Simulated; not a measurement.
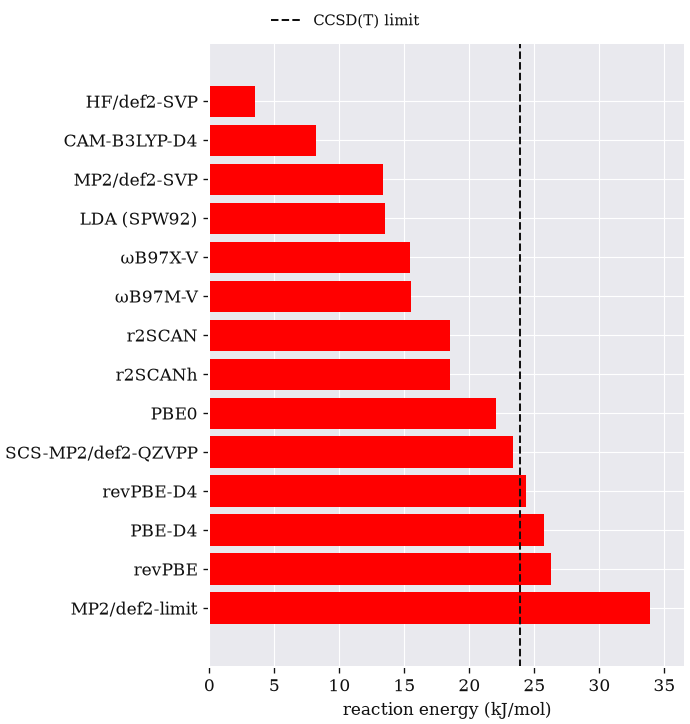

Electronic reaction energy of CH₃Cl₂ISi (ClC[SiH](Cl)I) + NH₃ (N) → CH₅Cl₂NSi (N[SiH](Cl)CCl) + HI (I) (SMILES in brackets) at several levels (functionals in def2-TZVPP unless a basis is named), isolated molecules at PBE0-D4 triple-zeta geometries, minima by their frequencies, no zero-point or thermal terms. The line is frozen-core CCSD(T) at the basis limit (MP2 extrapolated from triple and quadruple zeta, plus CCSD(T) less MP2 in a smaller set). No dispersion term is added to r2SCAN, r2SCANh, PBE0 and revPBE. The distance of HF/def2-SVP, MP2/def2-SVP and SCS-MP2/def2-QZVPP to the limit includes basis error. Core potentials past Kr. The limit lies 9.5 kJ/mol from CCSD(T)/def2-TZVPP, so the line itself is uncertain by a part of that.

Q: Which level comes closest to the line (CCSD(T) limit), and which misses most?

A: Closest revPBE-D4 (24.3 kJ/mol) and SCS-MP2/def2-QZVPP (23.4 kJ/mol), against 23.9 kJ/mol; farthest HF/def2-SVP (3.5 kJ/mol).

Q: Give the values.

A:
| level | kJ/mol | less CCSD(T) limit |
| --- | --- | --- |
| HF/def2-SVP | 3.5 | −20.3 |
| CAM-B3LYP-D4 | 8.2 | −15.7 |
| MP2/def2-SVP | 13.3 | −10.5 |
| LDA (SPW92) | 13.5 | −10.3 |
| ωB97X-V | 15.4 | −8.4 |
| ωB97M-V | 15.5 | −8.3 |
| r2SCAN | 18.5 | −5.3 |
| r2SCANh | 18.5 | −5.3 |
| PBE0 | 22.0 | −1.8 |
| SCS-MP2/def2-QZVPP | 23.4 | −0.5 |
| revPBE-D4 | 24.3 | 0.5 |
| PBE-D4 | 25.7 | 1.9 |
| revPBE | 26.3 | 2.4 |
| MP2/def2-limit | 33.9 | 10.0 |
| CCSD(T) limit | 23.9 | 0.0 |

Known limits of this run: outer-core shells are correlated without core-valence functions, which makes the correlated values less sure; spin-orbit coupling is left out, and with I it can shift these values; one conformer of each flexible molecule.
